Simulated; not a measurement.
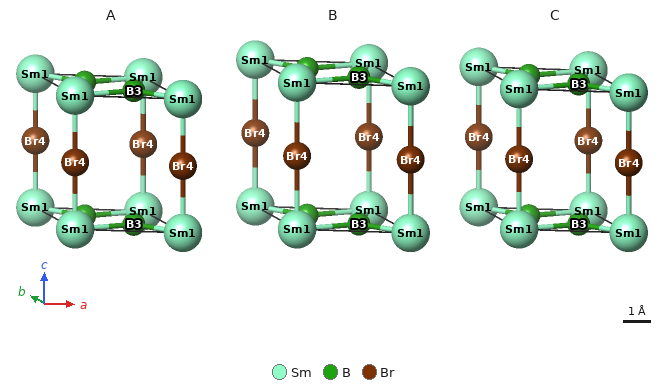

3 geometries from one relaxation of crystalline SmB$_{2}$Br (a generated structure, set up in P6/mmm) (coarse preliminary run), in shuffled order. Style: ball-and-stick. Shown: the cell of the calculation, slightly off an axis.

Level of theory: DFT PBE, scalar-relativistic, plane waves, PAW; 4f electrons in the core of a trivalent norm-conserving potential. Set-up: plane-wave cutoff 690 eV; k-point mesh 6 × 6 × 4; occupations gaussian; smearing width 0.1 eV; no spin polarisation; cell and atoms relaxed; force threshold 0.04 eV/Å; at most 70 steps.

### Order the frames from highest to lowest energy.

A, C, B. They are steps 0, 1, 5, at +178 meV per atom, +52.0 meV per atom relative to the last. After 4 accepted moves (5 points after the start) the energy has fallen by 178 meV per atom. All forces vanish by symmetry, so only the cell relaxes. Pressure: 13.97 GPa at the start and 0.07 GPa at the end. The SCF was repeated once at an unchanged geometry on a basis and grid sized afresh for the cell, which shifted the energy by 0.7 meV per atom at most. No atom moves by more than 0.005 Å relative to the cell. The volume changes by +21.5 %, with a = b 4.166 → 4.385 Å (+5.3 %), c 5.228 → 5.736 Å (+9.7 %). Among the contacts that change: Br–Sm 2.614 → 2.868 Å, B–Sm 2.405 → 2.532 Å. The space group stays P6/mmm (No. 191).

Timing: the PBE cell relaxation behind this (4 atoms in its input) took 50 s on one thread of AMD EPYC (Zen 3), with a peak memory of 0.42 GiB. Command: `dft run input.yaml --threads 1 --pin off --max-ram 2560MiB --backend cpu --events-out ev --progress --plain --runs-dir out`. The host was shared with other jobs. The program was a development build.
